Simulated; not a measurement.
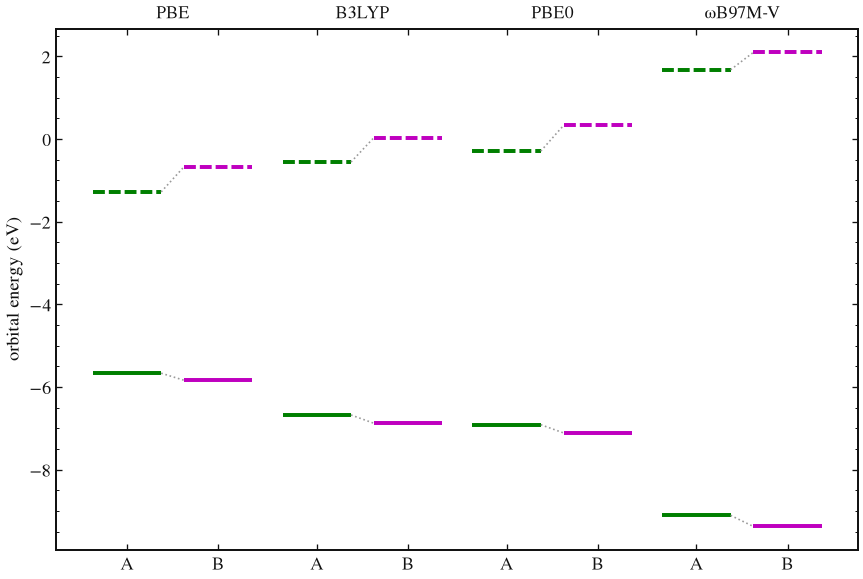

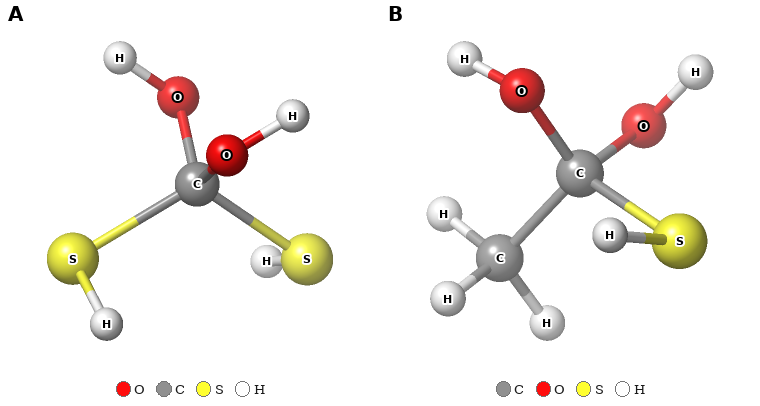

One change: A, CH₄O₂S₂ (SMILES OC(O)(S)S), becomes B, C₂H₆O₂S (SMILES CC(O)(O)S). SH on C is replaced by CH₃. HOMO (solid) and LUMO (dashed) computed in def2-TZVPP at PBE0-D4/def2-TZVP geometries, both minima by their frequencies, gas phase. Empty levels above zero depend strongly on the basis.

> What does the change do to HOMO and LUMO?

PBE: the HOMO falls by 0.17 eV, the LUMO rises by 0.61 eV, and the separation goes from 4.39 to 5.16 eV. B3LYP: the HOMO falls by 0.20 eV, the LUMO rises by 0.59 eV, and the separation goes from 6.12 to 6.91 eV. PBE0: the HOMO falls by 0.20 eV, the LUMO rises by 0.62 eV, and the separation goes from 6.62 to 7.44 eV. ωB97M-V: the HOMO falls by 0.27 eV, the LUMO rises by 0.42 eV, and the separation goes from 10.78 to 11.47 eV.

> Do the functionals agree on the effect?

They agree on the direction for both levels; the HOMO shift lies between −0.27 and −0.17 eV and the LUMO shift between 0.42 and 0.62 eV, while the separations themselves differ by up to 6.4 eV between functionals.
